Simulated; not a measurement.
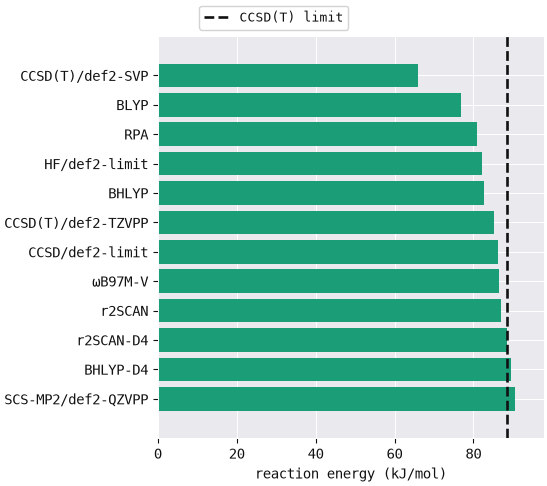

Electronic reaction energy of BSiNH₆O (BO[SiH2]N) + H₂ ([H][H]) → SiNH₅ (N[SiH3]) + BH₃O (BO) (SMILES in brackets) at several levels (functionals in def2-TZVPP unless a basis is named), isolated molecules at PBE0-D4 triple-zeta geometries, minima by their frequencies, no zero-point or thermal terms. The line is frozen-core CCSD(T) at the basis limit (MP2 extrapolated from triple and quadruple zeta, plus CCSD(T) less MP2 in a smaller set). RPA holds a correlation term that converges slowly with the basis, so part of the distance to the limit is basis error. No dispersion term is added to BLYP, BHLYP and r2SCAN. The distance of CCSD(T)/def2-SVP, CCSD(T)/def2-TZVPP and SCS-MP2/def2-QZVPP to the limit includes basis error.

Question: Which level comes closest to the line (CCSD(T) limit), and which misses most?

Answer: Closest r2SCAN-D4 (88.5 kJ/mol), against 88.5 kJ/mol; farthest CCSD(T)/def2-SVP (66.0 kJ/mol).

Question: Give the values.

Answer:
| level | kJ/mol | less CCSD(T) limit |
| --- | --- | --- |
| CCSD(T)/def2-SVP | 66.0 | −22.4 |
| BLYP | 76.7 | −11.7 |
| RPA | 80.9 | −7.6 |
| HF/def2-limit | 82.2 | −6.3 |
| BHLYP | 82.6 | −5.8 |
| CCSD(T)/def2-TZVPP | 85.1 | −3.3 |
| CCSD/def2-limit | 86.3 | −2.2 |
| ωB97M-V | 86.5 | −2.0 |
| r2SCAN | 87.0 | −1.4 |
| r2SCAN-D4 | 88.5 | 0.0 |
| BHLYP-D4 | 89.6 | 1.2 |
| SCS-MP2/def2-QZVPP | 90.6 | 2.1 |
| CCSD(T) limit | 88.5 | 0.0 |

Note: one conformer of each flexible molecule.
